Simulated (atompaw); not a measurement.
# As: generating and testing a PAW (atompaw) potential

Task: generate the file, and judge it by its logarithmic derivatives, its ghosts and its cutoff.

The numbers are computed with atompaw 4.2.0.5 (PBE, scalar-relativistic, spin-unpolarised reference atom).

## 1. The atom and the settings

Typed settings, in words:

```
element                 : arsenic (As, Z = 33)
type                    : PAW
frozen core             : [Ar]
valence charge          : 15
reference configuration : 3d10 4s2 4p3
partial waves           : 4s (bound): rc 1.95 bohr; 4s channel at 0.35 Ry: rc 1.95 bohr; 4p (bound): rc 1.95 bohr; 4p channel at 0.8 Ry: rc 1.95 bohr; 3d (bound): rc 1.25 bohr; 3d channel at -2.55 Ry: rc 1.25 bohr
local potential         : troulliermartins scheme with l = 3 at 0.5 Ry, radius 1.90 bohr
core correction         : smooth core density matched at 1.50 bohr
augmentation charge     : sinc compensation charge, radius 1.45 bohr; PAW radius 1.95 bohr; waves and projectors: custom rrkj vanderbiltortho
```

## 2. The generation run

File As.input:

```
As 33
GGA-PBE scalarrelativistic loggrid 1500 logderivrange -5 5 251
4 4 3 0 0 0
4 1 3
0 0 0
c
c
c
v
c
c
v
v
2
1.95 1.45 1.90 1.50
y
0.35
n
y
0.8
n
y
-2.55
n
custom rrkj vanderbiltortho sinc
3 0.5 troulliermartins
1.95
1.95
1.95
1.95
1.25
1.25
PWSCFOUT
UPFDX 0.0125d0 UPFXMIN -7.d0 UPFZMESH 33.d0
END
```

Run with:

```console
$ atompaw < As.input > As.log
```

The output, the file As (summary file):

```text
 Completed calculations for As (AE)

 Exchange-correlation type: GGA, Perdew-Burke-Ernzerhof

 Radial integration grid is logarithmic 
 r0 =   2.5579037E-04 h =   8.4410822E-03   n =      1500 rmax =   8.0000000E+01

 Scalar relativistic calculation

 AEatom converged in  44 iterations
   nz     =  33.00
   delta  =       9.973323633594E-17

 All Electron Orbital energies:         
  n  l      occupancy      energy
  1  0      2.0000000E+00 -8.6136952E+02
  2  0      2.0000000E+00 -1.0927484E+02
  3  0      2.0000000E+00 -1.3987206E+01
  4  0      2.0000000E+00 -1.0653065E+00
  2  1      6.0000000E+00 -9.5816696E+01
  3  1      6.0000000E+00 -9.8251152E+00
  4  1      3.0000000E+00 -3.8182663E-01
  3  2      1.0000000E+01 -2.9873931E+00

 Total energy
   Total                    :    -4521.61307781470441

 ---
 Completed calculations for As (SC)

 Exchange-correlation type: GGA, Perdew-Burke-Ernzerhof

 Radial integration grid is logarithmic 
 r0 =   2.5579037E-04 h =   8.4410822E-03   n =      1500 rmax =   8.0000000E+01

 Scalar relativistic calculation

 SCatom converged in   2 iterations
   nz     =  33.00
   delta  =       8.498876756854E-17

 Valence Electron Orbital energies:         
  n  l      occupancy      energy
   4  0      2.0000000E+00 -1.0653065E+00
   4  1      3.0000000E+00 -3.8182663E-01
   3  2      1.0000000E+01 -2.9873931E+00

 Total energy
   Total                    :    -4521.61307781437154
   Valence                  :     -356.42937347159125

 PAW parameters: 
       lmax =            2
         rc =    1.9499866293751995     
        irc =         1060
   rc_shape =    1.4511256307929303     
    rc_vloc =    1.9012202276975163     
    rc_core =    1.5009672494739563     
   Vloc: Norm-conserving Troullier-Martins with l= 3;e=   5.0000E-01
   Projector type: RRKJ pseudization + Vanderbilt ortho.
   Sinc^2 compensation charge shape zeroed at   1.4511E+00

 Number of basis functions     6
 No.   n  nodes  l      Energy         Cp coeff         Occ
  1    4    3    0   -0.1065307E+01  0.5474559E+02  0.2000000E+01
  2  999    4    0    0.3500000E+00  0.5094245E+01  0.0000000E+00
  3    4    2    1   -0.3818266E+00  0.2340281E+03  0.3000000E+01
  4  999    3    1    0.8000000E+00  0.3829689E+02  0.0000000E+00
  5    3    0    2   -0.2987393E+01 -0.1768982E+03  0.1000000E+02
  6  999    1    2   -0.2550000E+01 -0.7484037E+02  0.0000000E+00

 Eigenvalues of overlap operator (in the basis of projectors):
    1        7.30275348E-02
    2        4.39337755E-01
    3        2.10145950E+00
    4        7.85893942E+01
    5        3.45636144E+02
    6        1.71730089E+04

 Orbital leakage outside PAW augmentation regions
   orb  is_core?  %out_of_sphere
   1 0    T          -0.00
   2 0    T           0.00
   3 0    T           0.01
   4 0    F          43.59
   2 1    T           0.00
   3 1    T           0.03
   4 1    F          67.99
   3 2    F           0.64

 Summary of PAW energies
   Total valence energy     :   -356.42938702013629
   Smooth energy            :     69.11179071896458
   One center               :   -425.54117773910087
   Smooth kinetic           :     53.83121367414356
   Vloc energy              :     -0.57190043804380
   Smooth exch-corr         :    -10.49612547272692
   One-center xc            :   -156.71540929258845
```

Wall time 11 s (1 thread of Intel Xeon Platinum 8124M at 3.00GHz, shared host).

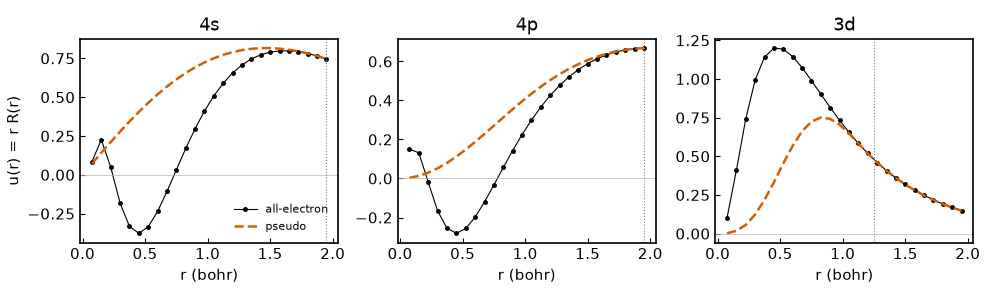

All-electron and pseudo partial waves (4s, 4p, 3d), with the matching radii dotted. The curves join 26 sampled radii, too few to resolve the innermost nodes.

## 3. Does it scatter like the atom?

Taken from the files of the generation run. The phase is arctan(r·u′/u) with u = r·R, unwrapped, with energies in Ry. A pole is an energy at which the radial function vanishes at the test radius. The pseudo phase is shifted by a multiple of π to meet the all-electron one at the reference energy. Levels narrower than the energy grid can be missing from the poles. The last column is the largest difference on the grid between −1 and +1 Ry.

```tsv
channel	radius (bohr)	reference (Ry)	poles AE	poles PS	window around the reference with phases within 0.05 rad (Ry)	largest difference near zero (rad)
s	1.95	-1.07	1.70	1.70	below 4.8	0.000
p	1.95	-0.38	3.32	3.31	the whole range	0.000
d	1.95	-2.99	-2.91	-2.91	the whole range	0.009
```

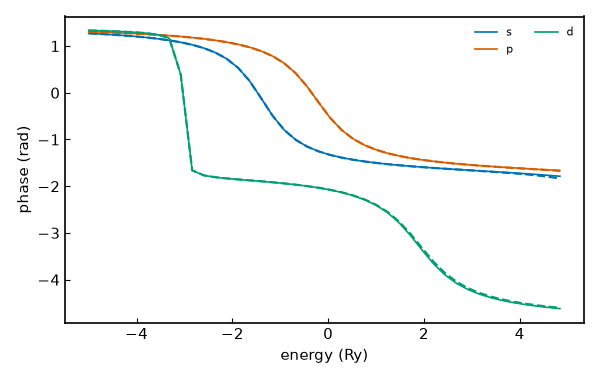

Phases by channel: all-electron solid, pseudo dashed.

## 4. Cutoff and ghost test in a Bessel basis

A separate test, outside the generator: the pseudo-atom's Hamiltonian at the reference potential is diagonalised in spherical Bessel functions j_l(qr) that vanish at 20 bohr, with q² up to the cutoff.

All-electron valence levels (Ry): 4s -1.0653, 4p -0.3818, 3d -2.9874. The lowest levels of each channel (Ry) by cutoff; the last column sums, over occupied levels, occupation times the distance from the level at 400 Ry. A positive value at high cutoff is not a bound level.

| cutoff (Ry) | s #1 | p #1 | d #1 | f #1 | Σ f·Δε (mRy) |
| --- | --- | --- | --- | --- | --- |
| 8 | -1.0652 | -0.3772 | 0.0561 | 0.1125 | 30448.9 |
| 15 | -1.0652 | -0.3816 | -0.1964 | 0.1125 | 27910.8 |
| 25 | -1.0653 | -0.3818 | -1.6005 | 0.1125 | 13869.1 |
| 40 | -1.0654 | -0.3819 | -2.7779 | 0.1125 | 2094.3 |
| 60 | -1.0654 | -0.3819 | -2.9815 | 0.1125 | 58.9 |
| 90 | -1.0654 | -0.3819 | -2.9865 | 0.1125 | 9.0 |
| 120 | -1.0654 | -0.3819 | -2.9872 | 0.1125 | 1.2 |
| 140 | -1.0654 | -0.3819 | -2.9873 | 0.1125 | 1.0 |
| 180 | -1.0654 | -0.3819 | -2.9874 | 0.1125 | 0.2 |
| 400 | -1.0654 | -0.3819 | -2.9874 | 0.1125 | 0.0 |

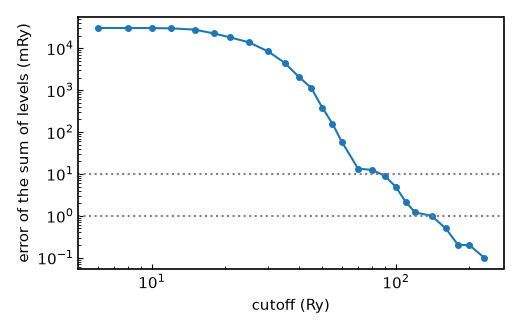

Occupation-weighted error of the valence levels against the cutoff; the dotted lines mark 10 and 1 mRy.

The sum stays within 10 mRy from 90 Ry and within 1 mRy from 140 Ry. The sum leaves out empty levels, which can need more. Ghost test: no level below the all-electron spectrum of its channel (s, p, d, f tested).

## 5. Results

| quantity | value |
| --- | --- |
| cutoffs for 10 and 1 mRy, occupied levels | 90 Ry and 140 Ry |
| bound ghosts | none found |
| largest phase difference near zero energy, channels read | 0.009 rad |
| lowest eigenvalue of the overlap (Bessel basis) | 0.357 (s) |
| share of valence orbitals outside the PAW sphere | 4s 44 %, 4p 68 %, 3d 1 % |
| UPF file | written |

**Reading.** By its cutoff, 90 Ry for the looser tolerance, it is hard. The slowest occupied level is 3d: taken alone it needs 90 Ry to come within 1 mRy, against 12 Ry for 4p. It is free of bound ghosts as far as tested. Near zero energy the phases of the channels with partial waves agree within 0.009 rad. All of this concerns the isolated atom, not yet a solid.
